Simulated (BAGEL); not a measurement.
# HF/6-31G(d) (density fitting with qzvpp-jkfit, spherical functions) run of C2H7BF− (SMILES CC[BH2-]F)

What is the vertical singlet–triplet gap of C2H7BF− at HF/6-31G* (density fitting with qzvpp-jkfit, spherical functions)? 

Program for the calculation: BAGEL 1.2.2.

2 further runs of the same task are left out: 1 that didn't finish, 1 set aside as unsound or not needed.

## Step 1: The structure to begin with

C2H7BF−: 11 atoms, total charge -1, spin state singlet. As SMILES, `CC[BH2-]F`. Geometry: relaxed at GFN2-xTB. This is one conformer, not always the lowest.

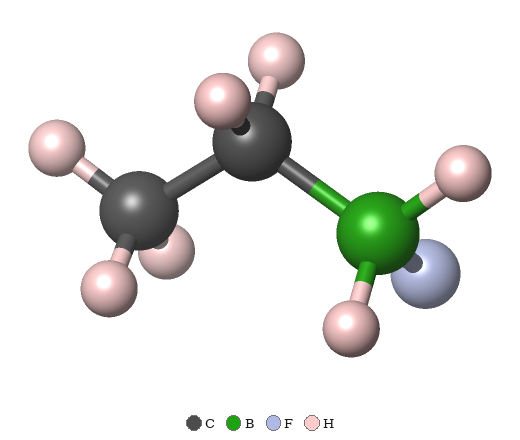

The structure, seen from a chosen angle (carbon dark grey, boron green, fluorine light blue, hydrogen pink).

## Step 2: A single-point energy at HF/6-31G(d) (density fitting with qzvpp-jkfit, spherical functions)

input.json

```json
{ "bagel" : [

{
  "title" : "molecule",
  "basis" : "6-31gs.json",
  "df_basis" : "qzvpp-jkfit",
  "angstrom" : "true",
  "geometry" : [
    { "atom" : "C", "xyz" : [    0.096000,    1.284030,   -0.357060 ] },
    { "atom" : "C", "xyz" : [    0.278830,   -0.218050,   -0.545740 ] },
    { "atom" : "B", "xyz" : [   -0.225140,   -1.115610,    0.748240 ] },
    { "atom" : "F", "xyz" : [   -1.659860,   -0.967280,    0.902980 ] },
    { "atom" : "H", "xyz" : [    0.671580,    1.627040,    0.503160 ] },
    { "atom" : "H", "xyz" : [    0.413920,    1.865690,   -1.234170 ] },
    { "atom" : "H", "xyz" : [   -0.953120,    1.504460,   -0.165310 ] },
    { "atom" : "H", "xyz" : [   -0.267490,   -0.519460,   -1.447760 ] },
    { "atom" : "H", "xyz" : [    1.340010,   -0.421220,   -0.744590 ] },
    { "atom" : "H", "xyz" : [    0.302070,   -0.735300,    1.786050 ] },
    { "atom" : "H", "xyz" : [    0.003190,   -2.304290,    0.554200 ] }
  ]
},
{ "title" : "hf", "charge" : -1 },
{ "title" : "print", "file" : "orbitals.molden", "orbitals" : "true" }

]}
```

The basis set 6-31G* is read from a file made from the Basis Set Exchange's data (not shown).

On the command line:

```console
$ BAGEL_NUM_THREADS=1 BAGEL input.json > input.out
```

What it wrote:

```text
* using 1 threads per process

  ===============================================================
  ===============================================================

  *** Geometry ***

  { "atom" : "C", "xyz" : [      0.181414,      2.426465,     -0.674746 ] },
  { "atom" : "C", "xyz" : [      0.526912,     -0.412055,     -1.031299 ] },
  { "atom" : "B", "xyz" : [     -0.425453,     -2.108197,      1.413969 ] },
  { "atom" : "F", "xyz" : [     -3.136681,     -1.827894,      1.706385 ] },
  { "atom" : "H", "xyz" : [      1.269102,      3.074660,      0.950835 ] },
  { "atom" : "H", "xyz" : [      0.782195,      3.525643,     -2.332243 ] },
  { "atom" : "H", "xyz" : [     -1.801136,      2.843017,     -0.312391 ] },
  { "atom" : "H", "xyz" : [     -0.505483,     -0.981637,     -2.735870 ] },
  { "atom" : "H", "xyz" : [      2.532252,     -0.795990,     -1.407071 ] },
  { "atom" : "H", "xyz" : [      0.570830,     -1.389516,      3.375145 ] },
  { "atom" : "H", "xyz" : [      0.006028,     -4.354477,      1.047286 ] },

  Number of auxiliary basis functions:      428

  Since a DF basis is specified, we compute 2- and 3-index integrals:
    o Being stored without compression. Storage requirement is 0.017 GB

  Number of basis functions:       70
  Number of electrons      :       33

    * METHOD: MOLECULE                             0.14

  *** RHF ***

  === Nuclear Repulsion ===
   116.5766876055

      * DIIS with orbital gradients will be used.

  === RHF iteration (6-31gs.json) ===
      0       -203.75398252          0.02231414           0.03
      1       -203.91803943          0.01087695           0.03
      2       -203.96225474          0.00199786           0.03
      3       -203.96396510          0.00054586           0.03
      4       -203.96407922          0.00009473           0.03
      5       -203.96408461          0.00002685           0.03
      6       -203.96408506          0.00000962           0.03
      7       -203.96408513          0.00000143           0.03
      8       -203.96408513          0.00000033           0.03
      9       -203.96408513          0.00000011           0.03
     10       -203.96408513          0.00000003           0.03
     11       -203.96408513          0.00000001           0.03
    * SCF iteration converged.

    * Permanent dipole moment:
           (   -0.157317,    -1.300072,     0.910301) a.u.

    * METHOD: HF                                   0.44

    * METHOD: PRINT                                0.01

  ===============================================================
```

It took 0.76 s on 1 thread of Arm Neoverse V2, shared host.

## Step 3: The triplet at the same level

calc.json

```json
{ "bagel" : [

{
  "title" : "molecule",
  "basis" : "6-31gs.json",
  "df_basis" : "qzvpp-jkfit",
  "angstrom" : true,
  "geometry" : [
    { "atom" : "C", "xyz" : [    0.096000,    1.284030,   -0.357060 ] },
    { "atom" : "C", "xyz" : [    0.278830,   -0.218050,   -0.545740 ] },
    { "atom" : "B", "xyz" : [   -0.225140,   -1.115610,    0.748240 ] },
    { "atom" : "F", "xyz" : [   -1.659860,   -0.967280,    0.902980 ] },
    { "atom" : "H", "xyz" : [    0.671580,    1.627040,    0.503160 ] },
    { "atom" : "H", "xyz" : [    0.413920,    1.865690,   -1.234170 ] },
    { "atom" : "H", "xyz" : [   -0.953120,    1.504460,   -0.165310 ] },
    { "atom" : "H", "xyz" : [   -0.267490,   -0.519460,   -1.447760 ] },
    { "atom" : "H", "xyz" : [    1.340010,   -0.421220,   -0.744590 ] },
    { "atom" : "H", "xyz" : [    0.302070,   -0.735300,    1.786050 ] },
    { "atom" : "H", "xyz" : [    0.003190,   -2.304290,    0.554200 ] }
  ]
},
{ "title" : "uhf", "charge" : -1, "nopen" : 2 },
{ "title" : "print", "file" : "orbitals.molden", "orbitals" : true }

]}
```

The basis set 6-31G* is read from a file made from the Basis Set Exchange's data (not shown).

On the command line:

```console
$ BAGEL_NUM_THREADS=1 BAGEL calc.json > calc.out
```

What it wrote:

```text
* using 1 threads per process

  ===============================================================
  ===============================================================

  *** Geometry ***

  { "atom" : "C", "xyz" : [      0.181414,      2.426465,     -0.674746 ] },
  { "atom" : "C", "xyz" : [      0.526912,     -0.412055,     -1.031299 ] },
  { "atom" : "B", "xyz" : [     -0.425453,     -2.108197,      1.413969 ] },
  { "atom" : "F", "xyz" : [     -3.136681,     -1.827894,      1.706385 ] },
  { "atom" : "H", "xyz" : [      1.269102,      3.074660,      0.950835 ] },
  { "atom" : "H", "xyz" : [      0.782195,      3.525643,     -2.332243 ] },
  { "atom" : "H", "xyz" : [     -1.801136,      2.843017,     -0.312391 ] },
  { "atom" : "H", "xyz" : [     -0.505483,     -0.981637,     -2.735870 ] },
  { "atom" : "H", "xyz" : [      2.532252,     -0.795990,     -1.407071 ] },
  { "atom" : "H", "xyz" : [      0.570830,     -1.389516,      3.375145 ] },
  { "atom" : "H", "xyz" : [      0.006028,     -4.354477,      1.047286 ] },

  Number of auxiliary basis functions:      428

  Since a DF basis is specified, we compute 2- and 3-index integrals:
    o Being stored without compression. Storage requirement is 0.017 GB

  Number of basis functions:       70
  Number of electrons      :       33

    * METHOD: MOLECULE                             0.15

  *** Open-shell HF ***

  === Nuclear Repulsion ===
   116.5766876055

      * DIIS with orbital gradients will be used.

  === UHF iteration (6-31gs.json) ===
      0       -203.41883608          0.04085988           0.05
      1       -203.57531652          0.02445449           0.05
      2       -203.61912608          0.01466172           0.05
      3       -203.64109047          0.00219984           0.05
      4       -203.64430715          0.00122054           0.05
      5       -203.64574933          0.00067463           0.06
      6       -203.64675290          0.00039383           0.06
      7       -203.64731240          0.00038078           0.06
      8       -203.64745628          0.00034912           0.05
      9       -203.64794918          0.00030997           0.05
     10       -203.64834054          0.00022079           0.06
     11       -203.64861685          0.00010406           0.05
     12       -203.64865162          0.00008571           0.05
     13       -203.64867417          0.00006304           0.05
     14       -203.64867479          0.00004362           0.06
     15       -203.64867879          0.00001761           0.05
     16       -203.64867949          0.00001059           0.06
     17       -203.64867979          0.00000809           0.06
     18       -203.64868004          0.00000648           0.06
     19       -203.64868028          0.00000499           0.06
     20       -203.64868042          0.00000412           0.06
     21       -203.64868053          0.00000330           0.06
     22       -203.64868063          0.00000231           0.06
     23       -203.64868067          0.00000123           0.05
     24       -203.64868068          0.00000083           0.05
     25       -203.64868068          0.00000056           0.06
     26       -203.64868068          0.00000032           0.05
     27       -203.64868068          0.00000023           0.06
     28       -203.64868068          0.00000018           0.06
     29       -203.64868068          0.00000014           0.06
     30       -203.64868068          0.00000013           0.05
     31       -203.64868068          0.00000011           0.06
     32       -203.64868068          0.00000009           0.06
     33       -203.64868068          0.00000008           0.06
     34       -203.64868068          0.00000006           0.06
     35       -203.64868068          0.00000004           0.06
     36       -203.64868068          0.00000003           0.06
     37       -203.64868068          0.00000002           0.05
     38       -203.64868068          0.00000001           0.06
    * SCF iteration converged.

    * S^2 (UHF) is 2.0115

    * Permanent dipole moment:
           (    0.465171,    -0.377541,    -0.467689) a.u.

    * METHOD: UHF                                  2.26

    * METHOD: PRINT                                0.01

  ===============================================================
```

Run time: 2.6 s. Hardware: 1 thread of Arm Neoverse V2, shared host.

## Step 4: Summary of results

Level: HF/6-31G* (density fitting with qzvpp-jkfit, spherical functions).

| quantity | value |
| --- | --- |
| singlet: total energy | -203.96409 Eh |
| singlet: HOMO energy | -4.74 eV |
| singlet: LUMO energy | 11.36 eV |
| singlet: HOMO–LUMO gap (to an unbound level, set by the basis) | 16.11 eV |
| triplet: total energy | -203.64868 Eh |
| triplet: ⟨S²⟩ | 2.011 |
| vertical energy of the triplet above the singlet | 8.583 eV |

In words: At this shape the triplet lies 8.58 eV (198 kcal/mol) above the singlet. For an anion a state so high probably lies above electron detachment.
